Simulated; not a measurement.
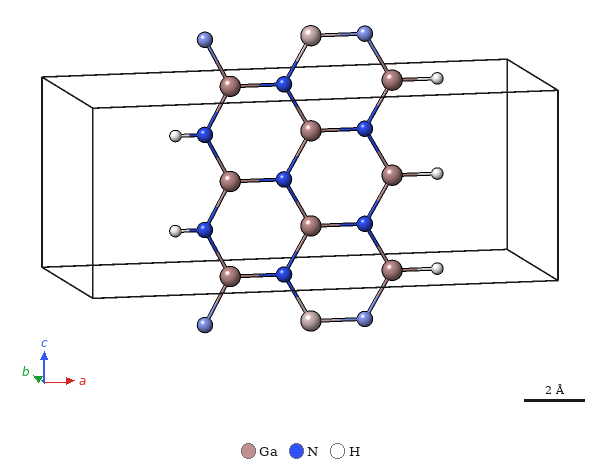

Fig. 1: The input geometry (ball-and-stick view of the 2 repeat of the cell, with the vacuum cut short, seen slightly off an axis; neighbours outside the cell are drawn fainter).

## Run report: Ga₃H₂N₃, single-point calculation

The run: single-point calculation of Ga₃H₂N₃ (8 atoms in the cell). Method and program: DFT, PBE, plane waves, PAW, spin-polarised.

**Input file**
```yaml
crystal:
  lattice:
    - [18.1, 0.0, 0.0]
    - [0.0, 9.3, 0.0]
    - [0.0, 0.0, 3.2157546676]
  atoms:
    - { symbol: Ga, position: [0.3558866066, 0.5, 0.0], spin: 1.0 }
    - { symbol: Ga, position: [0.509385408, 0.5, 0.5] }
    - { symbol: Ga, position: [0.6640235744, 0.5, 0.0], spin: 1.0 }
    - { symbol: "N", position: [0.3076564432, 0.5, 0.5], spin: 1.0 }
    - { symbol: "N", position: [0.458281236, 0.5, 0.0] }
    - { symbol: "N", position: [0.6121373935, 0.5, 0.5], spin: 1.0 }
    - { symbol: H, position: [0.749980537, 0.5, 0.0] }
    - { symbol: H, position: [0.2514885803, 0.5, 0.5] }
basis:
  ecutwfc: "800 eV"
kpoints:
  mp_grid: { grid: [1, 1, 17] }
hamiltonian:
  xc: pbe
scf:
  occupations: { method: gaussian, width: 0.05 }
output:
  forces: true
  eigenvalues: true
  stress: true
magnetization:
  spin_polarized: true
```

Command:
```bash
dft run input.yaml --threads 4 --pin off --max-ram 11264MiB --backend cpu --events-out ev --progress --plain --runs-dir out
```

**Output**
```
Engine: dft, x86_64-unknown-linux-gnu
Pseudopotentials: kind: paw
Pseudopotential: Ga, paw, valence charge 13, recommended cutoff 420 eV (normal), Ga.paw
Pseudopotential: N, paw, valence charge 5, recommended cutoff 420 eV (normal), N.paw
Pseudopotential: H, paw, valence charge 1, recommended cutoff 420 eV (normal), H.paw
Functional definition: PBE
  parameter kappa = 0.804
  parameter beta = 0.06672455060314922
  exchange = pbe_x(kappa = kappa, mu = beta*pi^2/3)
  correlation = pbe_c(beta = beta)
Crystal: 8 atoms, lattice volume = 541.308 Å³
Basis set: ecut = 800 eV, 27887 PW (Γ), exchange–correlation on 360×180×60 points (8 copies of the dense FFT grid, shifted against one another)
Bands: 38, of which v1, the nominal top of the filled ones, is band 28 counted from 1 (27 counted from 0)
Symmetry: 4 space group operations
Space group: Pmm2 (ITA 25), of the structure as read, at distance tolerance 8.1e-5 Å
Magnetic group: BNS 25.57 (UNI 155), of the structure as read, at distance tolerance 8.1e-5 Å
k-points: 9 of 17
Non-local potential: Ga, projectors of the file, l = 0: 2, l = 1: 2, l = 2: 3, l = 3: 1
Non-local potential: N, projectors of the file, l = 0: 2, l = 1: 2, l = 2: 1
Non-local potential: H, projectors of the file, l = 0: 2, l = 1: 1
PAW form: soft (Blöchl's): semilocal exchange-correlation on the pseudo side does not see the compensation charge
PAW one-centre angular grid: Ga, 590 points (default); XC on 64 Gauss nodes
PAW one-centre angular grid: N, 110 points (default); XC on 64 Gauss nodes
PAW one-centre angular grid: H, 110 points (default); XC on 64 Gauss nodes
Initial density: superposition of atomic densities (neutral atoms: chi_scale 0, normalization atom)
Starting moments: Σ|m| = 4 μB on 4 of 8 sites
Initial wavefunctions: pseudopotential atomic-orbital guess
Functional: x = pbe(κ = 0.804, μ = 0.2195149727645171), c = pbe(β = 0.06672455060314922)
SCF iter   1: F=—  HF=-12541.471065 eV  |F-HF|=—  |Δ(HF+E_count)|=         —  Δρ=5.34e-2 (↑3.75e-2 ↓5.34e-2)  dr2=3.22e1  dr2_m=4.94e0  M=0.000 μB ∫|m|=0.480 μB  β_m=0.30  ethr=3.10e-3  ⟨swp⟩=10.7  Hψ=3768  notcnv=0
preconditioner: auto → Resta (q_TF=auto, 1.869 Å⁻¹)  ε∞=1.6  [insulator: Δε(μ)=4.355 eV  Ē_g=15.992 eV  σ=0.050 eV  W_gap=1.00  n_scr=46 (ndim 8)  ℏωp=11.9 eV  f_vac=0.700  D(μ)=0.00/eV (n_scr^D=0)  ε∞_Penn≈1.6  vacuum switching on, ρ_ref=1.9e-2 e/Å³]
spin=Collinear: Resta preconditioning applied to the charge; magnetization (m = ρ↑ − ρ↓) channel mixes plain (no charge-response kernel on spin).
SCF iter   2: F=—  HF=-12533.520711 eV  |F-HF|=—  |Δ(HF+E_count)|=    7.95e0  Δρ=2.71e-2 (↑2.23e-2 ↓2.71e-2)  dr2=2.63e0  dr2_m=2.47e0  M=0.000 μB ∫|m|=0.426 μB  β_m=0.30  ethr=3.10e-3  ⟨swp⟩=5.2  Hψ=1916  notcnv=0  defer=47
SCF iter   3: F=—  HF=-12533.189401 eV  |F-HF|=—  |Δ(HF+E_count)|=   3.31e-1  Δρ=1.75e-2 (↑1.72e-2 ↓1.75e-2)  dr2=6.31e-1  dr2_m=1.25e0  M=0.000 μB ∫|m|=0.348 μB  β_m=0.30  ethr=3.10e-3  ⟨swp⟩=4.0  Hψ=1267  notcnv=0  defer=36
SCF iter   4: F=—  HF=-12533.168172 eV  |F-HF|=—  |Δ(HF+E_count)|=   2.12e-2  Δρ=1.15e-2 (↑1.13e-2 ↓1.15e-2)  dr2=4.88e-2  dr2_m=6.32e-1  M=0.000 μB ∫|m|=0.280 μB  β_m=0.30  ethr=1.13e-3  ⟨swp⟩=4.8  Hψ=1164  notcnv=0  defer=36
SCF iter   5: F=—  HF=-12533.225042 eV  |F-HF|=—  |Δ(HF+E_count)|=   5.69e-2  Δρ=8.11e-3 (↑8.11e-3 ↓8.09e-3)  dr2=5.67e-3  dr2_m=3.23e-1  M=0.000 μB ∫|m|=0.224 μB  β_m=0.30  ethr=8.72e-5  ⟨swp⟩=3.9  Hψ=1451  notcnv=0  defer=38
SCF iter   6: F=—  HF=-12533.257585 eV  |F-HF|=—  |Δ(HF+E_count)|=   3.25e-2  Δρ=5.86e-3 (↑5.73e-3 ↓5.86e-3)  dr2=7.87e-4  dr2_m=1.67e-1  M=0.000 μB ∫|m|=0.179 μB  β_m=0.30  ethr=1.01e-5  ⟨swp⟩=2.2  Hψ=1105  notcnv=0  defer=38
Mixer restart at iter 6: flushing history
spin-set hold released at iteration 6 (site moments contracting): the magnetisation degrees of freedom join the quasi-Newton model from the next iteration; the mixer history was flushed
SCF iter   7: F=—  HF=-12533.275035 eV  |F-HF|=—  |Δ(HF+E_count)|=   1.74e-2  Δρ=4.21e-3 (↑4.16e-3 ↓4.21e-3)  dr2=2.79e-4  dr2_m=8.68e-2  M=0.000 μB ∫|m|=0.144 μB  β_m=0.65  ethr=1.41e-6  ⟨swp⟩=2.1  Hψ=1165  notcnv=0  defer=38
SCF iter   8: F=—  HF=-12533.297054 eV  |F-HF|=—  |Δ(HF+E_count)|=   2.20e-2  Δρ=5.14e-4 (↑2.28e-4 ↓5.14e-4)  dr2=1.03e-3  dr2_m=5.74e-4  M=0.000 μB ∫|m|=0.032 μB  β_m=0.66  ethr=4.99e-7  ⟨swp⟩=3.3  Hψ=1742  notcnv=0  defer=38
SCF iter   9: F=—  HF=-12533.297215 eV  |F-HF|=—  |Δ(HF+E_count)|=   1.61e-4  Δρ=3.30e-4 (↑3.30e-4 ↓1.34e-4)  dr2=4.39e-4  dr2_m=2.25e-4  M=0.000 μB ∫|m|=0.020 μB  β_m=0.69  ethr=4.99e-7  ⟨swp⟩=3.2  Hψ=1524  notcnv=0  defer=38
SCF iter  10: F=—  HF=-12533.297279 eV  |F-HF|=—  |Δ(HF+E_count)|=   6.46e-5  Δρ=1.19e-4 (↑9.84e-5 ↓1.19e-4)  dr2=4.51e-5  dr2_m=5.17e-5  M=0.000 μB ∫|m|=0.010 μB  β_m=0.83  ethr=4.99e-7  ⟨swp⟩=2.5  Hψ=1156  notcnv=0  defer=38
SCF iter  11: F=—  HF=-12533.297346 eV  |F-HF|=—  |Δ(HF+E_count)|=   6.63e-5  Δρ=1.06e-4 (↑1.06e-4 ↓8.87e-5)  dr2=2.36e-4  dr2_m=5.61e-6  M=0.000 μB ∫|m|=0.003 μB  β_m=0.83  ethr=8.05e-8  ⟨swp⟩=3.1  Hψ=1328  notcnv=0  defer=38
SCF iter  12: F=—  HF=-12533.297297 eV  |F-HF|=—  |Δ(HF+E_count)|=   4.90e-5  Δρ=2.15e-5 (↑2.15e-5 ↓1.83e-5)  dr2=1.13e-5  dr2_m=3.48e-7  M=0.000 μB ∫|m|=0.001 μB  β_m=0.70  ethr=8.05e-8  ⟨swp⟩=2.1  Hψ=1148  notcnv=0  defer=38
SCF iter  13: F=—  HF=-12533.297294 eV  |F-HF|=—  |Δ(HF+E_count)|=   2.83e-6  Δρ=4.82e-6 (↑4.82e-6 ↓2.82e-6)  dr2=3.24e-7  dr2_m=1.77e-8  M=0.000 μB ∫|m|=0.000 μB  β_m=0.66  ethr=2.01e-8  ⟨swp⟩=2.0  Hψ=1054  notcnv=0  defer=38
SCF iter  14: F=—  HF=-12533.297294 eV  |F-HF|=—  |Δ(HF+E_count)|=   3.18e-8  Δρ=1.67e-6 (↑1.67e-6 ↓1.29e-6)  dr2=4.00e-8  dr2_m=2.84e-9  M=0.000 μB ∫|m|=0.000 μB  β_m=0.57  ethr=1.79e-10  ⟨swp⟩=18.7  Hψ=4918  notcnv=0
SCF iter  15: F=—  HF=-12533.297294 eV  |F-HF|=—  |Δ(HF+E_count)|=   7.18e-9  Δρ=3.93e-7 (↑3.93e-7 ↓3.80e-7)  dr2=2.20e-10  dr2_m=6.78e-10  M=0.000 μB ∫|m|=0.000 μB  β_m=0.64  ethr=7.13e-11  ⟨swp⟩=5.7  Hψ=2615  notcnv=0
SCF iter  16: F=—  HF=-12533.297294 eV  |F-HF|=—  |Δ(HF+E_count)|=  5.97e-10  Δρ=2.07e-7 (↑2.07e-7 ↓1.57e-7)  dr2=1.16e-10  dr2_m=1.26e-10  M=0.000 μB ∫|m|=0.000 μB  β_m=0.66  ethr=1.00e-12  ⟨swp⟩=4.2  Hψ=2164  notcnv=0
SCF iter  17: F=-12533.297294 eV  HF=-12533.297294 eV  |F-HF|=7.28e-12  |Δ(HF+E_count)|=  8.00e-11  Δρ=6.73e-8 (↑6.18e-8 ↓6.73e-8)  dr2=8.42e-12  dr2_m=1.75e-11  M=0.000 μB ∫|m|=0.000 μB  ethr=1.00e-12  ⟨swp⟩=3.9  Hψ=2061  notcnv=0
SCF 1 converged in 17 iterations: F = -12533.297294 eV  dr2 = 8.42e-12
  greatest PAW one-centre occupation: 0.996 electrons in one spin orbital (limit 2), on the Ga atom at site 0 (counted from 0), in its partial waves of l = 2
```

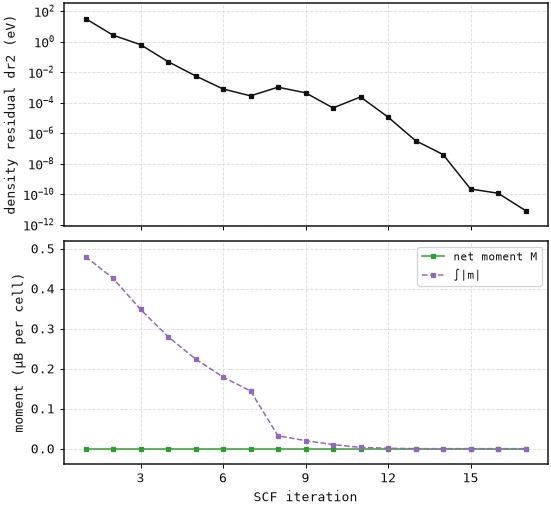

Fig. 2: Convergence of the self-consistent field: density residual dr2 and magnetic moment against the SCF iteration. The residual falls unevenly and jumps up by a factor of two or more 2 times on the way down. The net moment stays at 0.0 μB per cell, and ∫|m| falls to zero.

```
WARN: the starting moments were not kept: the SCF closed with an absolute magnetisation of 5.4e-6 μB, where they sum to 4 μB in size (4 sites). That is at most 0.1 of that sum. Measured as dr2_m measures the in/out step, that magnetisation stands 4.7e-12 eV from none, at or under the dr2_threshold of 1.0e-7 eV: it is no larger than a step whose dr2_m would equal this threshold. The system may hold no moment; this SCF shows only that its start led to no more than that. To try another start: raise the starting moments (crystal.atoms[].spin, magnetization.per_species, magnetization.initial_magnetization, or on a non-collinear deck that types none of these the spinor_matrix: blocks that start its atoms; where the total moment is fixed, keep their sum and leave initial_magnetization as it is; typed ones take the place of any that the run laid by itself, positive ones on a crystal's lanthanoids without a Hubbard term where scf.initial_density.shell_occupations: [] is typed) or, if the notice of its spin-set hold's release reads "site moments contracting" or "site moments show no strong build", lengthen the hold (scf.mixing.spin_hold: { on: { confirm: 4 } }). Each may lead to a state that holds a moment. A second SCF, from the converged charge density, with the starting moments and any scf.initial_density.shell_occupations laid on it anew, would have followed, and was not run: the deck does not ask for one (magnetization.retry_lost_moments is false, the default). To let it run, set magnetization.retry_lost_moments: true and run the deck again, where that key's refused combinations let it; where memory then withholds it, that run's warning says so.
SCF converged after 17 iterations
Magnetization: 0.0000 μB (28.0000 up, 28.0000 down)
Absolute magnetization: 0.0000 μB (∫|ρ↑−ρ↓|, with the PAW one-centre terms)
Spin contamination: 0.0000 ħ² per cell (⟨S²⟩ above its minimum at these occupations)
Per-site moments (μB) at R_I (Å): [(5.3325080719204156e-8, 0.7546990565377482), (-6.781360857235384e-9, 0.7651700124883885), (3.543477010474466e-8, 0.64177617201225), (-4.820275389654294e-7, 0.41936330637712543), (-1.157486781908006e-8, 0.7645039017577505), (1.1000398385205366e-6, 0.7671720117393749), (1.412440341747766e-7, 0.64177617201225), (7.140935233962254e-8, 0.41936330637712543)]
Free energy (F): -12533.297294 eV
Harris-Foulkes:  -12533.297294 eV  (|F-HF|=7.28e-12)
Internal energy: -12533.297294 eV  (E = F + TS)
E sigma→0 (E₀):  -12533.297294 eV
Fermi energy:    -2.048721 eV
--- Per-component energies (eV) ---
  E_band       = -726.291001
  E_kinetic    = 760.655886
  E_local      = -23391.941480  (includes V_loc(G=0)·N_el)
  E_nonlocal   = 1421.485992
  E_hartree    = 11102.765285
  E_xc         = -400.510615
  E_vxc        = -419.565564  (∫ρ·V_xc dr)
  E_paw        = -6355.673454  (= ΣΔE_a)
  E_vpaw       = -1302.456439  (= ΣTr[D̂ρ^β])
  E_aug_tail   = 0.000012  (compensation charges beyond the density's cutoff)
  E_ewald      = 4329.921080
  E_smearing   = -0.000000  (= −TS)
  E_closure    = -0.000000  (closes the sum)
  Σ components = -12533.297294   (vs F -12533.297294, Δ=0.00e0)
--- Forces (eV/Å), atoms counted from 1 ---
  atom   1  Ga     0.01878925     0.00000000     0.00000000
  atom   2  Ga     0.00350057     0.00000000     0.00000000
  atom   3  Ga    -0.00079925     0.00000000     0.00000000
  atom   4  N     -0.00087266     0.00000000     0.00000000
  atom   5  N     -0.01269423     0.00000000     0.00000000
  atom   6  N     -0.00368916     0.00000000     0.00000000
  atom   7  H     -0.00159053     0.00000000     0.00000000
  atom   8  H     -0.00264552     0.00000000     0.00000000
  max |Σ_I F_I| component: 1.55e-6 eV/Å
--- Stress (GPa, compression-positive) ---
       -0.014059       0.000000       0.000000
        0.000000       0.007493       0.000000
        0.000000       0.000000       0.008826
  P = ⅓ Tr σ = 0.0008 GPa (0.008 kbar)
--- Band table (eV; the first three rows and the last of 18) ---
  k-point 0 ↑: bands = ["-18.7381", "-18.4357", "-18.1632", "-16.8400", "-16.8053", "-16.8019", "-16.7691", "-16.7572", "-16.7070", "-16.6979", "-16.6507", "-16.5877", "-16.5820", "-16.5763", "-16.5481", "-16.1390", "-15.7281", "-15.1628", "-9.6759", "-8.6070", "-6.4300", "-5.7185", "-5.3166", "-5.0012", "-4.7297", "-4.3772", "-4.1161", "-4.0286", "-0.6260", "0.4164", "0.7619", "1.2772", "1.5161", "1.8877", "1.9580", "2.1335", "2.2906", "2.7575"]
  k-point 1 ↑: bands = ["-18.7206", "-18.4226", "-18.1554", "-16.8427", "-16.8236", "-16.7806", "-16.7741", "-16.7568", "-16.7026", "-16.7007", "-16.6502", "-16.5916", "-16.5807", "-16.5801", "-16.5507", "-16.1183", "-15.7102", "-15.1392", "-9.6569", "-8.5992", "-6.4651", "-5.6789", "-5.4728", "-4.9661", "-4.9020", "-4.4318", "-4.1615", "-4.0893", "-0.4909", "0.5132", "0.7794", "1.3909", "1.5743", "1.8981", "2.0372", "2.1454", "2.3636", "2.8166"]
  k-point 2 ↑: bands = ["-18.6705", "-18.3859", "-18.1339", "-16.8593", "-16.8296", "-16.7758", "-16.7621", "-16.7559", "-16.7083", "-16.6959", "-16.6493", "-16.5998", "-16.5835", "-16.5803", "-16.5575", "-16.0630", "-15.6566", "-15.0719", "-9.6018", "-8.5833", "-6.6055", "-5.8688", "-5.5618", "-5.2991", "-4.8631", "-4.7715", "-4.3180", "-4.0119", "-0.1641", "0.7569", "0.8268", "1.6446", "1.7520", "1.9223", "2.1754", "2.2589", "2.5722", "2.9807"]
  k-point 8 ↓: bands = ["-18.2688", "-18.0800", "-18.0419", "-16.9139", "-16.7843", "-16.7792", "-16.7411", "-16.7361", "-16.6789", "-16.6440", "-16.6137", "-16.6100", "-16.5708", "-16.5483", "-16.5251", "-15.5242", "-14.7757", "-14.6572", "-9.4463", "-9.3317", "-9.0176", "-8.2539", "-6.3748", "-6.0469", "-5.3654", "-3.9064", "-3.7519", "-3.4926", "0.7872", "1.5390", "1.7541", "1.8126", "2.4516", "3.1125", "3.3908", "3.7379", "4.4697", "4.5377"]
```

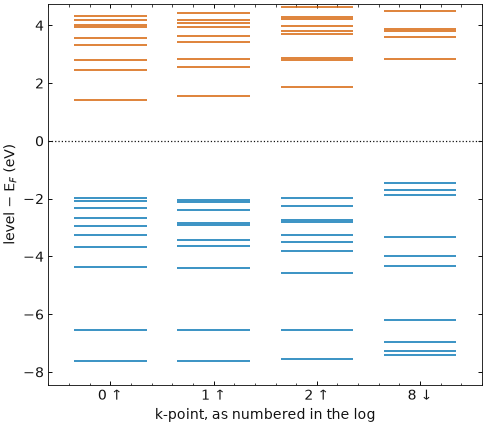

Fig. 3: Kohn–Sham levels near the Fermi level (dotted) at the few k-points that the log prints; levels within 0.02 eV of each other stand side by side. Among these points the highest filled and lowest empty levels are 2.87 eV apart; the gap on the full mesh, 2.85 eV, has an edge at a point that isn't printed.

**Results in brief**

| quantity | value |
| --- | --- |
| outcome | converged |
| electrons treated | 56 |
| free energy | −12533.2973 eV |
| Fermi energy | −2.049 eV |
| gap on the k-point mesh | 2.85 eV |
| net moment of the cell | 0.00 μB |
| integrated absolute moment | 0.00 μB |
| largest force (length of the vector) | 0.019 eV/Å |
| hardware | 4 threads of Intel Xeon (Granite Rapids), 32 GiB of memory available, shared host |
| wall time | 28 s (CPU time 1.8 min) |
| peak memory | 2.2 GiB |

Settings chosen away from the usual ones: basis.ecutwfc set to 800 eV (from 420). The program warns: some starting moments were not kept.
